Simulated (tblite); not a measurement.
Frequency calculation of C6H14BNSi

System: C6H14BNSi.
Method: GFN2-xTB harmonic vibrations, gas phase (tblite 0.8.0).

It belongs to a series of runs on one base structure; here: SiH2 inserted into a C-C bond.

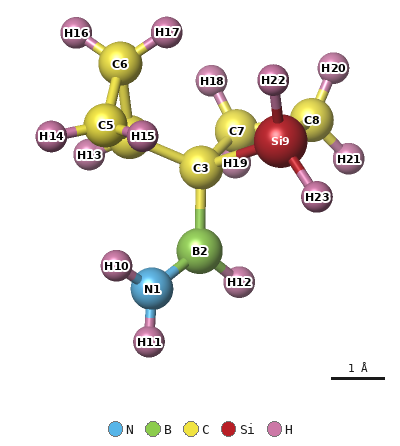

*The input geometry (ball-and-stick view, seen at a tilt; atoms are numbered from 1 in the order of the input).*

### Input
```
{"job": {"kind": "ir", "xc": "GFN2-xTB", "basis": "xTB"}, "charge": 0, "multiplicity": 1}
N     -2.318067    -1.368016    -0.128612
B     -0.976980    -1.548623    -0.415726
C      0.034626    -0.340240    -0.257403
C     -0.625139     0.994108    -0.515855
C     -1.273178     1.781461     0.582605
C     -0.019063     2.288655    -0.064600
C      1.356910    -0.516323    -1.056688
C      2.276471    -1.075187     0.044736
Si     1.015689    -0.594359     1.389136
H     -2.700741    -0.482158     0.158063
H     -3.010401    -2.095498    -0.178843
H     -0.616567    -2.617339    -0.743467
H     -1.126957     1.032346    -1.479778
H     -2.199828     2.302110     0.384370
H     -1.195791     1.397074     1.589702
H     -0.092140     3.148580    -0.714565
H      0.894945     2.259023     0.507864
H      1.717990     0.450837    -1.407976
H      1.260705    -1.174785    -1.920267
H      3.265109    -0.622046     0.066671
H      2.414778    -2.149930    -0.051087
H      1.366002     0.589302     2.182462
H      0.546874    -1.632007     2.312277
```

The first line tells a small driver script what to run in tblite; the rest is the geometry in Å.

Run as:
```bash
OMP_NUM_THREADS=1 python <driver script> task.json out
```

### Log
```
mode    cm-1     km/mol
  1      66.7      0.34
  2      74.7      3.33
  3      92.8      0.55
  4     163.3      1.66
  5     174.6      0.47
  6     205.9      1.13
  7     258.5      1.97
  8     342.0      0.86
  9     386.9      2.49
 10     433.2     12.75
 11     444.3     13.93
 12     491.8      9.91
 13     527.6     14.68
 14     543.8     19.37
 15     588.3     57.81
 16     615.2    120.00
 17     632.4    242.34
 18     710.5     39.59
 19     756.0    105.11
 20     798.3     73.12
 21     806.8     35.06
 22     820.5     13.93
 23     823.1    189.84
 24     856.4      5.19
 25     882.5     16.23
 26     910.2     27.98
 27     974.1     26.48
 28     982.4      8.41
 29    1020.0      0.36
 30    1032.9      1.33
 31    1061.7      6.77
 32    1070.2      1.62
 33    1078.5      3.30
 34    1084.7     48.89
 35    1117.2      1.28
 36    1139.2     35.78
 37    1161.8      0.08
 38    1176.7      8.05
 39    1189.1      3.55
 40    1221.5      1.99
 41    1263.4      4.47
 42    1286.8      5.02
 43    1357.2    224.57
 44    1378.3     10.81
 45    1441.6      0.28
 46    1472.1      0.80
 47    1489.9      6.16
 48    1500.7      0.50
 49    1541.6    112.01
 50    2215.8    506.18
 51    2243.3    249.26
 52    2593.2    173.11
 53    2968.3     30.98
 54    2986.1      7.81
 55    2989.6     84.86
 56    3001.3     75.55
 57    3012.2     38.25
 58    3066.0     34.35
 59    3072.9     10.41
 60    3083.5     60.06
 61    3101.1     66.87
 62    3482.8      0.32
 63    3521.1      0.90
```

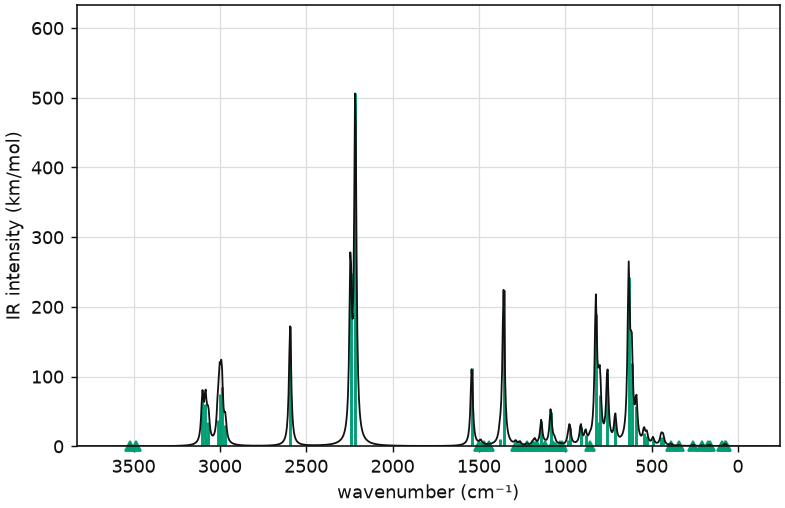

*Harmonic infrared spectrum, unscaled: sticks (degenerate modes added up, dark ones marked on the axis) with a Lorentzian envelope of 16 cm⁻¹ full width, scaled to the tallest stick.*

63 modes from 67 to 3521 cm⁻¹, none imaginary. The strongest line is at 2216 cm⁻¹ (506 km/mol).

### Key numbers

| quantity | value |
| --- | --- |
| outcome | converged |
| total energy | −703.2957 eV |
| zero-point energy | 118.3470 kcal/mol |
| hardware | 1 CPU thread, shared host |
| wall time | 2.1 s |
| peak memory | 0.18 GiB |

Hardware used: one thread of Intel Xeon at 2.7 GHz. The machine was shared with other jobs.
